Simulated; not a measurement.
Run report: Pt₄CS₈O, single-point calculation

The run: single-point calculation of Pt₄CS₈O (slab, 14 atoms in the cell). Method and program: DFT PBE+D3(BJ), scalar-relativistic, plane waves, PAW, PAW set soft_1, no spin polarisation.

Figures and captions count atoms from 1; the log counts them from 0 in places.

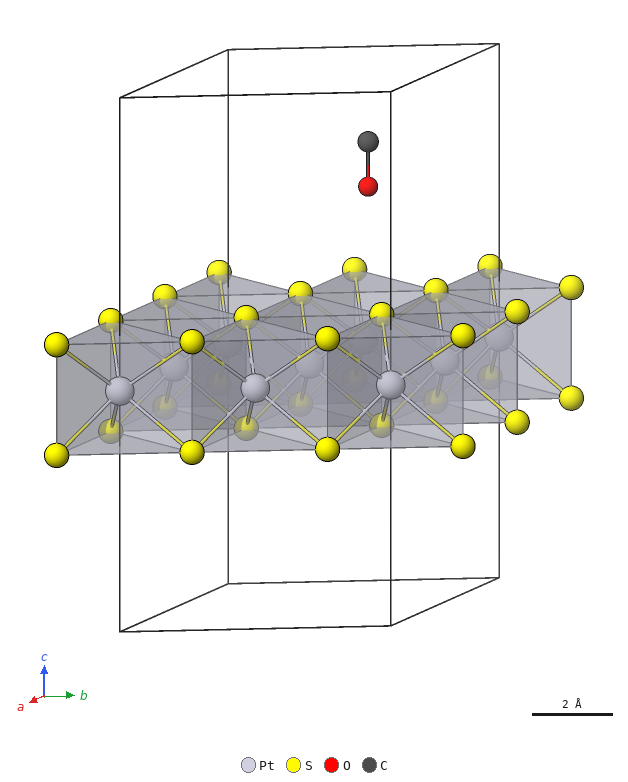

**Figure 1.** The structure as given in the input (polyhedral view of the cell of the calculation, with the vacuum cut short, seen slightly off an axis; polyhedra are completed across the faces of the cell). An atom can appear more than once, as a periodic image.

Results in brief:

```csv
quantity,value
outcome,converged
electrons treated,130
free energy,−58132.6667 eV
"work function, top face",5.23 eV
"work function, bottom face",5.18 eV
Fermi energy,−0.826 eV
gap on the k-point mesh,none (metallic)
work function (upper face),5.23 eV
largest force (length of the vector),1.657 eV/Å
hardware,"1 thread of Intel Xeon (Sapphire Rapids), 32 GiB of memory available, shared host"
wall time,90 s
peak memory,1.3 GiB
```

Notes:

Warnings of the run: the exchange-correlation potential is rough where the density is thin. Spin–orbit coupling is left out, which matters for Pt.

Input:
```yaml
crystal:
  lattice:
    - [6.8569262214, -1.0e-10, 0.0]
    - [-3.4284631106, 5.9382722996, 0.0]
    - [0.0, 0.0, 21.5845040338]
  atoms:
    - { symbol: Pt, position: [0.0, 0.0, 0.2509787581] }
    - { symbol: Pt, position: [0.0, 0.5, 0.2509787581] }
    - { symbol: Pt, position: [0.5, 0.0, 0.2509787581] }
    - { symbol: Pt, position: [0.5, 0.5, 0.2509787581] }
    - { symbol: S, position: [0.1666666667, 0.3333333333, 0.3166393827] }
    - { symbol: S, position: [0.1666666667, 0.8333333333, 0.3166393827] }
    - { symbol: S, position: [0.6666666667, 0.3333333333, 0.3166393827] }
    - { symbol: S, position: [0.6666666667, 0.8333333333, 0.3166393827] }
    - { symbol: S, position: [0.1666666667, 0.3333333333, 0.1853181335] }
    - { symbol: S, position: [0.1666666667, 0.8333333333, 0.1853181335] }
    - { symbol: S, position: [0.6666666667, 0.3333333333, 0.1853181335] }
    - { symbol: S, position: [0.6666666667, 0.8333333333, 0.1853181335] }
    - { symbol: O, position: [0.1666666667, 0.5833333333, 0.4417291228] }
    - { symbol: C, position: [0.1666666667, 0.5833333333, 0.4950080862] }
basis:
  ecutwfc: 420
kpoints:
  mp_grid: { grid: [6, 6, 1] }
hamiltonian:
  xc: pbe
  pseudopotentials: { kind: paw, paw: { folder: soft_1 } }
  dispersion: d3bj
scf:
  occupations: { method: gaussian, width: 0.1 }
output:
  forces: true
  eigenvalues: true
  write_density: true
  write_potential: true
  elf: true
  volumetric_format: npy
efield:
  axis: 3
  dipole_correction: true
  ramp_width: 0.04
```

Run as:
```bash
dft run input.yaml --threads 1 --pin off --max-ram 3072MiB --backend cpu --events-out ev --progress --plain --runs-dir out
```

Output:
```
Engine: dft, x86_64-unknown-linux-gnu
Pseudopotentials: kind: paw
Pseudopotential: Pt, paw, valence charge 18, recommended cutoff 420 eV (normal), [file]
Pseudopotential: S, paw, valence charge 6, recommended cutoff 420 eV (normal), [file]
Pseudopotential: O, paw, valence charge 6, recommended cutoff 420 eV (normal), [file]
Pseudopotential: C, paw, valence charge 4, recommended cutoff 420 eV (normal), [file]
Functional definition: PBE
  parameter kappa = 0.804
  parameter beta = 0.06672455060314922
  exchange = pbe_x(kappa = kappa, mu = beta*pi^2/3)
  correlation = pbe_c(beta = beta)
Crystal: 14 atoms, lattice volume = 878.884 Å³
Basis set: ecut = 420 eV, 17221 PW (Γ), exchange–correlation on 96×96×300 points (8 copies of the dense FFT grid, shifted against one another)
Bands: 79, of which v1, the nominal top of the filled ones, is band 65 counted from 1 (64 counted from 0)
Symmetry: 2 space group operations
Space group: Cm (ITA 8), of the structure as read, at distance tolerance 9.6e-5 Å
k-points: 13 of 36 (time reversal used)
Non-local potential: Pt, projectors of the file, l = 0: 3, l = 1: 2, l = 2: 2, l = 3: 1
Non-local potential: S, projectors of the file, l = 0: 2, l = 1: 2, l = 2: 1
Non-local potential: O, projectors of the file, l = 0: 2, l = 1: 2, l = 2: 1
Non-local potential: C, projectors of the file, l = 0: 2, l = 1: 2, l = 2: 1
PAW form: soft (Blöchl's): semilocal exchange-correlation on the pseudo side does not see the compensation charge
PAW one-centre angular grid: Pt, 590 points (default); XC on 64 Gauss nodes
PAW one-centre angular grid: S, 110 points (default); XC on 64 Gauss nodes
PAW one-centre angular grid: O, 110 points (default); XC on 64 Gauss nodes
PAW one-centre angular grid: C, 110 points (default); XC on 64 Gauss nodes
Initial wavefunctions: pseudopotential atomic-orbital guess
Functional: x = pbe(κ = 0.804, μ = 0.2195149727645171), c = pbe(β = 0.06672455060314922)
SCF iter   1: F=—  HF=-58137.527690 eV  |F-HF|=—  |Δ(HF+E_count)|=         —  Δρ=5.04e-2  dr2=2.76e1  ethr=3.10e-3  p=-0.000 e·Å  D=-4.55e-7 V/Å  ΔV_dip=0.00 eV  dr2_dipole=2.00e-3  V_vac-E_F(+/−)=4.70/4.70 eV  ⟨swp⟩=8.8  Hψ=4998  notcnv=0
efield: sawtooth ramp at fractional position 0.8202 (placed from the atoms, in the widest stretch of the axis that holds none; the zero of the levels goes with the place), width 0.0400; the density the first Hamiltonian is built on has a dipole p = -0.000 e·Å; the dipole correction subtracts the counter field D = -4.55e-7 V/Å, which shifts the + side's vacuum level by +0.00 eV against the − side's; the planar-averaged density in the ramp window peaks in size at 4.4e-6 e/Å³
preconditioner: auto → LDOS  [metal: Δε(μ)=0.033 eV  Ē_g=7.870 eV  σ=0.100 eV  W_gap=0.18  n_scr=108 (ndim 8)  ℏωp=12.3 eV  f_vac=0.658  D(μ)=9.44/eV (n_scr^D=50)  β→1.0]
SCF iter   2: F=—  HF=-58135.218256 eV  |F-HF|=—  |Δ(HF+E_count)|=    2.31e0  Δρ=3.73e-2  dr2=1.16e1  ethr=3.10e-3  p=0.173 e·Å  D=3.55e-2 V/Å  ΔV_dip=-0.77 eV  dr2_dipole=1.18e-1  V_vac-E_F(+/−)=4.18/4.95 eV  ⟨swp⟩=3.0  Hψ=3030  notcnv=0  defer=78
SCF iter   3: F=—  HF=-58134.385017 eV  |F-HF|=—  |Δ(HF+E_count)|=   8.33e-1  Δρ=2.83e-2  dr2=7.25e0  ethr=3.10e-3  p=-0.267 e·Å  D=-5.50e-2 V/Å  ΔV_dip=1.19 eV  dr2_dipole=7.79e-2  V_vac-E_F(+/−)=6.26/5.08 eV  ⟨swp⟩=3.0  Hψ=2462  notcnv=0  defer=78
SCF iter   4: F=—  HF=-58132.896460 eV  |F-HF|=—  |Δ(HF+E_count)|=    1.49e0  Δρ=1.03e-2  dr2=1.02e0  ethr=3.10e-3  p=-0.119 e·Å  D=-2.45e-2 V/Å  ΔV_dip=0.53 eV  dr2_dipole=1.28e-2  V_vac-E_F(+/−)=5.67/5.14 eV  ⟨swp⟩=2.2  Hψ=1708  notcnv=0  defer=72
SCF iter   5: F=—  HF=-58132.678234 eV  |F-HF|=—  |Δ(HF+E_count)|=   2.18e-1  Δρ=2.59e-3  dr2=6.54e-2  ethr=7.82e-4  p=-0.037 e·Å  D=-7.57e-3 V/Å  ΔV_dip=0.16 eV  dr2_dipole=7.47e-4  V_vac-E_F(+/−)=5.31/5.15 eV  ⟨swp⟩=2.2  Hψ=1789  notcnv=0  defer=66
SCF iter   6: F=—  HF=-58132.666687 eV  |F-HF|=—  |Δ(HF+E_count)|=   1.15e-2  Δρ=1.77e-4  dr2=2.40e-4  ethr=5.03e-5  p=-0.012 e·Å  D=-2.39e-3 V/Å  ΔV_dip=0.05 eV  dr2_dipole=1.21e-7  V_vac-E_F(+/−)=5.22/5.17 eV  ⟨swp⟩=2.0  Hψ=1603  notcnv=0  defer=66
SCF iter   7: F=—  HF=-58132.666984 eV  |F-HF|=—  |Δ(HF+E_count)|=   2.97e-4  Δρ=6.27e-5  dr2=3.12e-5  ethr=1.85e-7  p=-0.012 e·Å  D=-2.45e-3 V/Å  ΔV_dip=0.05 eV  dr2_dipole=3.73e-7  V_vac-E_F(+/−)=5.23/5.18 eV  ⟨swp⟩=2.8  Hψ=1729  notcnv=0  defer=66
SCF iter   8: F=—  HF=-58132.666666 eV  |F-HF|=—  |Δ(HF+E_count)|=   3.18e-4  Δρ=1.26e-5  dr2=2.71e-6  ethr=2.40e-8  p=-0.011 e·Å  D=-2.32e-3 V/Å  ΔV_dip=0.05 eV  dr2_dipole=2.03e-10  V_vac-E_F(+/−)=5.23/5.18 eV  ⟨swp⟩=2.0  Hψ=1629  notcnv=0  defer=66
SCF iter   9: F=—  HF=-58132.666668 eV  |F-HF|=—  |Δ(HF+E_count)|=   2.01e-6  Δρ=5.19e-6  dr2=3.49e-7  ethr=2.09e-9  p=-0.011 e·Å  D=-2.30e-3 V/Å  ΔV_dip=0.05 eV  dr2_dipole=6.25e-10  V_vac-E_F(+/−)=5.23/5.18 eV  ⟨swp⟩=2.5  Hψ=1866  notcnv=0  defer=66
SCF iter  10: F=-58132.666669 eV  HF=-58132.666668 eV  |F-HF|=3.88e-8  |Δ(HF+E_count)|=   2.26e-7  Δρ=1.78e-6  dr2=3.57e-8  ethr=7.69e-11  p=-0.011 e·Å  D=-2.30e-3 V/Å  ΔV_dip=0.05 eV  dr2_dipole=1.57e-10  V_vac-E_F(+/−)=5.23/5.18 eV  ⟨swp⟩=23.8  Hψ=9303  notcnv=0
SCF 1 converged in 10 iterations: F = -58132.666669 eV  dr2 = 3.57e-8
  greatest PAW one-centre occupation: 1.000 electrons in one spin orbital (limit 2), on the Pt atom at site 0 (counted from 0), in its partial waves of l = 0
```

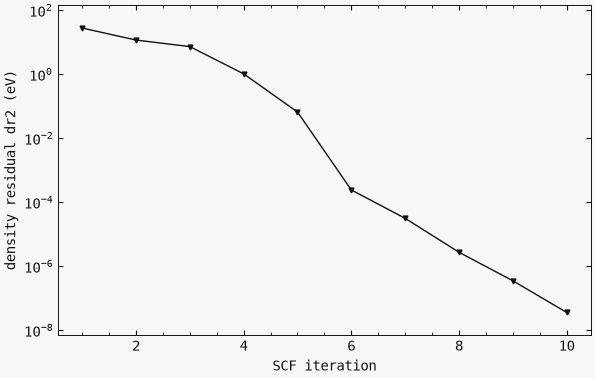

**Figure 2.** Convergence of the self-consistent field: density residual dr2 against the SCF iteration. The residual falls at every step.

```
WARN: The output density's exchange-correlation potential varies sharply where the density is thin. Do not read a vacuum level from v_tot or v_xc, or from such a field of the output density. On a cell that repeats whose density bears no net charge and no dipole along the vacuum's axis use v_es (v_loc + v_h of the components); under efield.dipole_correction with no amplitude use v_es + v_field, which holds any external_charges[].barrier, or the levels of the report's work_function block, which leave it out; under a non-zero efield.amplitude the vacuum is tilted and has no level; on a cell that repeats and bears such a dipole with no correction it is tilted too, and efield.dipole_correction with no amplitude gives each side of its ramp a level where efield: is served; in a cell that repeats whose density bears a net charge (total_charge, or a fill off its count) it is curved and has none; of a slab under crystal.periodic whose density bears no net charge use v_es, which has a level on each side, short of where the two are joined; of another it falls or rises all the way out and has none; of a slab beside external_charges read slab_vacuum_level instead, which it has where they leave it neutral. The grid or the basis barely resolves most such structure, and the values can differ between equally converged runs; as a rule a tighter scf.convergence.dr2_threshold does not remove it. Where the density itself ripples (under the LDA too) a higher basis.ecutwfc lessens it. The files hold the spikes' plane waves up to the density's cutoff. Files: v_tot_of_output_density and the like, and their columns of v_z.tsv (output.write_potential); v_xc_of_output_density and the like, and their columns of v_comp_z.tsv (output.write_potential_components). Measured: with its Gaussian average of σ = 0.25 Å subtracted twice, the exchange-correlation potential is over 0.1 eV at 1455 of the grid points where the equally averaged density (valence and model cores) is under 1e-3 e/Å³, and 0.386 eV at the most among them, at an averaged density of 5.2e-5 e/Å³. The input density's (outcome.potential() and, of a run that writes arrays, v_tot and v_xc) is over 0.1 eV, so measured, at 1467 points of its own thin density, 0.382 eV at the most. See output.write_potential in the manual, Limitations
SCF converged after 10 iterations
Free energy (F): -58132.666669 eV
Harris-Foulkes:  -58132.666668 eV  (|F-HF|=3.88e-8)
Internal energy: -58132.637058 eV  (E = F + TS)
E sigma→0 (E₀):  -58132.651863 eV
Entropy (-TS):   -0.029611 eV (-2.115 meV/atom)
Fermi energy:    -0.825777 eV
Dipole field:    D = -0.002291 V/Å  (p = -0.011126 e·Å, saw-weighted, corrected)
Work function:   Φ+ = 5.2305 eV   Φ− = 5.1811 eV
Levels:          The Fermi level and band energies are counted from a zero that moves with the ramp; work functions are not
--- Per-component energies (eV) ---
  E_band       = -2785.325356
  E_kinetic    = 3459.732040
  E_local      = -91967.852252  (includes V_loc(G=0)·N_el)
  E_nonlocal   = 1171.701293
  E_hartree    = 43912.758789
  E_xc         = -1744.455810
  E_vxc        = -1876.704552  (∫ρ·V_xc dr)
  E_paw        = -43065.037738  (= ΣΔE_a)
  E_vpaw       = -1397.288680  (= ΣTr[D̂ρ^β])
  E_aug_tail   = 0.005287  (compensation charges beyond the density's cutoff)
  E_efield     = 0.000013  (sawtooth field / dipole correction)
  E_vefield    = -0.468391  (∫n·V_field dr)
  E_ewald      = 30104.059834
  E_disp       = -3.548514  (pairwise vdW)
  E_smearing   = -0.029611  (= −TS)
  E_closure    = -0.000000  (closes the sum)
  Σ components = -58132.666669   (vs F -58132.666669, Δ=0.00e0)
--- Forces (eV/Å), atoms counted from 1 ---
  atom   1  Pt     0.04582352     0.02645622     0.03331810
  atom   2  Pt    -0.00436020    -0.00251736     0.03516212
  atom   3  Pt    -0.02575171     0.01314629     0.00722352
  atom   4  Pt    -0.00149083    -0.02887478     0.00722352
  atom   5  S      0.04764962    -0.11573891    -0.13152761
  atom   6  S     -0.07640803     0.09913524    -0.13152761
  atom   7  S     -0.01035694    -0.00597958    -0.00977296
  atom   8  S      0.02517624     0.01453551    -0.00125586
  atom   9  S      0.00612865    -0.00092281     0.01677480
  atom  10  S      0.00226515     0.00576897     0.01677480
  atom  11  S     -0.00387556    -0.00223756     0.02235100
  atom  12  S     -0.00159754    -0.00092234    -0.00483019
  atom  13  O     -0.00469812    -0.00271246     1.65708229
  atom  14  C      0.00149560     0.00086348    -1.51701316
  max |Σ_I F_I| component: 1.73e-5 eV/Å
--- Band table (eV; the first three rows and the last of 13) ---
  k-point 0: bands = ["-100.1159", "-100.1013", "-100.1009", "-100.0978", "-54.5345", "-54.5195", "-54.5172", "-54.5144", "-54.1526", "-54.1522", "-54.1461", "-54.1275", "-54.1265", "-54.1216", "-54.1157", "-54.1152", "-24.8406", "-16.0793", "-14.7160", "-14.7123", "-14.7076", "-14.1733", "-13.7114", "-13.7086", "-13.7040", "-10.0202", "-7.9162", "-7.9147", "-7.9092", "-7.5921", "-7.4932", "-7.4757", "-6.4303", "-6.4287", "-6.4256", "-6.4150", "-6.4132", "-6.4116", "-6.3947", "-6.3889", "-6.3876", "-6.2283", "-6.2282", "-5.5058", "-5.5058", "-4.8756", "-4.4896", "-4.4871", "-4.4870", "-3.8388", "-3.8345", "-3.8328", "-3.6503", "-3.6490", "-3.6375", "-3.3150", "-2.7731", "-2.7731", "-2.7720", "-2.6476", "-2.4026", "-2.4007", "-2.3999", "-0.4802", "-0.4797", "-0.1066", "-0.1061", "0.2391", "0.2483", "0.2578", "0.5600", "0.5632", "0.5638", "2.0006", "2.0431", "2.4166", "2.6907", "2.7113", "2.7356"]
  k-point 1: bands = ["-100.1159", "-100.1013", "-100.1009", "-100.0978", "-54.5344", "-54.5194", "-54.5173", "-54.5144", "-54.1515", "-54.1507", "-54.1446", "-54.1285", "-54.1265", "-54.1222", "-54.1176", "-54.1158", "-24.8406", "-16.0025", "-14.8237", "-14.7169", "-14.7158", "-14.1454", "-13.7431", "-13.7060", "-13.7046", "-10.0190", "-7.8237", "-7.8212", "-7.8151", "-7.5252", "-7.4824", "-7.4724", "-6.8311", "-6.8287", "-6.3677", "-6.3631", "-6.3585", "-6.3548", "-6.3442", "-6.3374", "-6.1474", "-5.9536", "-5.9508", "-5.5817", "-5.5808", "-4.8728", "-4.6844", "-4.5679", "-4.5664", "-4.1407", "-4.0922", "-4.0891", "-3.6567", "-3.6492", "-3.5425", "-3.4092", "-3.0089", "-3.0057", "-2.5625", "-2.4069", "-2.1887", "-2.0259", "-2.0235", "-0.6898", "-0.3893", "-0.3765", "-0.2542", "0.0778", "0.1059", "0.1168", "0.5003", "0.5038", "0.5103", "1.9967", "2.0267", "2.8051", "2.9345", "2.9574", "2.9808"]
  k-point 2: bands = ["-100.1159", "-100.1012", "-100.1010", "-100.0978", "-54.5343", "-54.5190", "-54.5177", "-54.5145", "-54.1495", "-54.1464", "-54.1408", "-54.1312", "-54.1268", "-54.1231", "-54.1228", "-54.1169", "-24.8406", "-15.7843", "-15.1096", "-14.7257", "-14.7247", "-14.0671", "-13.8354", "-13.7007", "-13.6995", "-10.0168", "-7.6114", "-7.5983", "-7.5891", "-7.4976", "-7.4689", "-7.3143", "-7.1043", "-7.1025", "-6.5757", "-6.3754", "-6.2487", "-6.2459", "-6.2196", "-6.2056", "-5.9127", "-5.7722", "-5.7667", "-5.5514", "-5.5502", "-5.1067", "-4.9787", "-4.9716", "-4.8539", "-4.3745", "-4.3720", "-4.3496", "-3.6960", "-3.6683", "-3.6639", "-3.2389", "-3.1400", "-3.1352", "-2.4995", "-1.8667", "-1.7123", "-1.6591", "-1.6542", "-0.9779", "-0.8881", "-0.6429", "-0.3389", "-0.2542", "-0.2444", "-0.1601", "0.3551", "0.4933", "0.4957", "1.9679", "2.0149", "3.5292", "3.5407", "3.5644", "3.6253"]
  k-point 12: bands = ["-100.1159", "-100.1013", "-100.1009", "-100.0978", "-54.5343", "-54.5193", "-54.5172", "-54.5148", "-54.1485", "-54.1422", "-54.1402", "-54.1308", "-54.1289", "-54.1269", "-54.1214", "-54.1186", "-24.8406", "-15.4678", "-15.4592", "-14.7335", "-14.7253", "-13.9599", "-13.9502", "-13.7007", "-13.6934", "-10.0179", "-7.5086", "-7.4912", "-7.4682", "-7.4586", "-7.3128", "-7.3090", "-7.2003", "-7.1987", "-6.6003", "-6.5945", "-6.1330", "-6.1267", "-6.0101", "-6.0049", "-5.9925", "-5.9905", "-5.5515", "-5.5467", "-5.3864", "-5.3847", "-5.3131", "-5.3123", "-4.8621", "-4.4297", "-4.4275", "-4.1017", "-4.0944", "-3.6725", "-3.6708", "-3.1738", "-3.1700", "-2.8072", "-2.7902", "-1.5293", "-1.5240", "-1.3906", "-1.3800", "-1.1645", "-1.1601", "-0.8134", "-0.7927", "-0.4419", "-0.4314", "0.1112", "0.1183", "0.4967", "0.5056", "1.9477", "2.0306", "3.9431", "3.9571", "4.0891", "4.1489"]
```

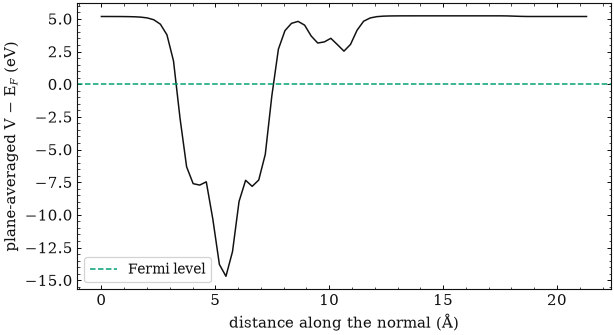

**Figure 3.** Plane average of the electrostatic potential energy of an electron across the cell, from the Fermi level. The vacuum level lies 5.23 eV above the Fermi level on the upper side and 5.18 eV on the lower.

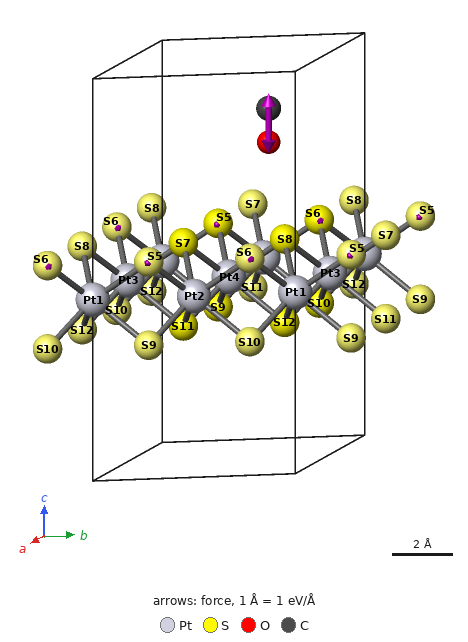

**Figure 4.** Forces on the atoms as pink arrows (ball-and-stick view of the cell of the calculation, with the vacuum cut short, seen slightly off an axis; neighbours outside the cell are drawn fainter; atoms are numbered from 1 in the order of the input); the smallest are left out. The largest act on O13 (1.66 eV/Å); C14 (1.52 eV/Å). The geometry is not a stationary point of this energy.

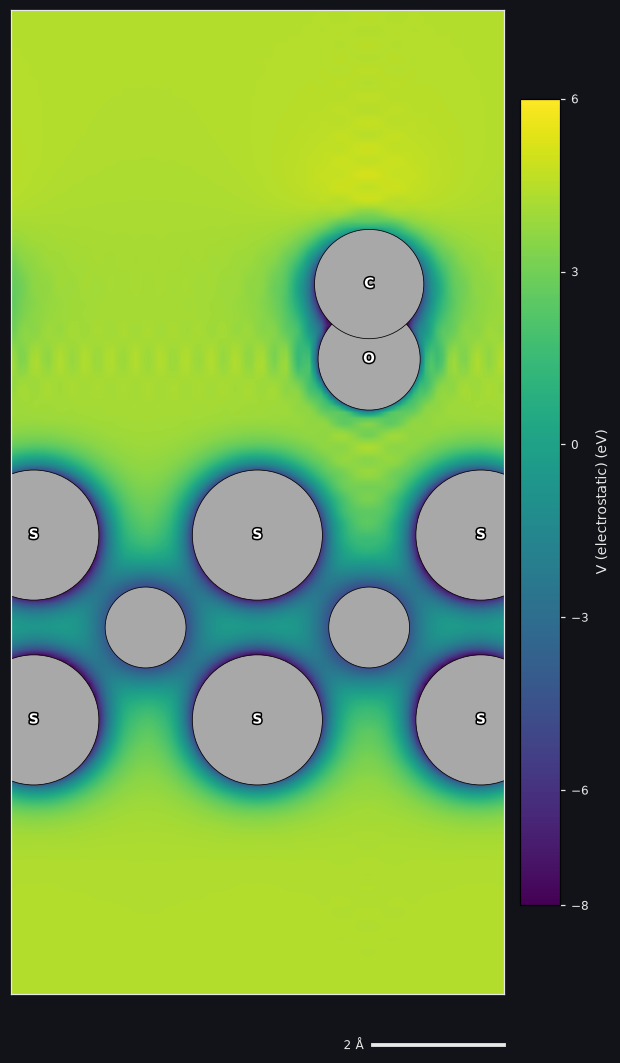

**Figure 5.** Electrostatic potential (local pseudopotential plus Hartree) felt by an electron on the (100) plane of the calculation cell, a cut from vacuum to vacuum. Grey discs, where drawn, cover atomic cores. Core electrons are frozen (PAW), so the fields are smoothed inside the atomic spheres.
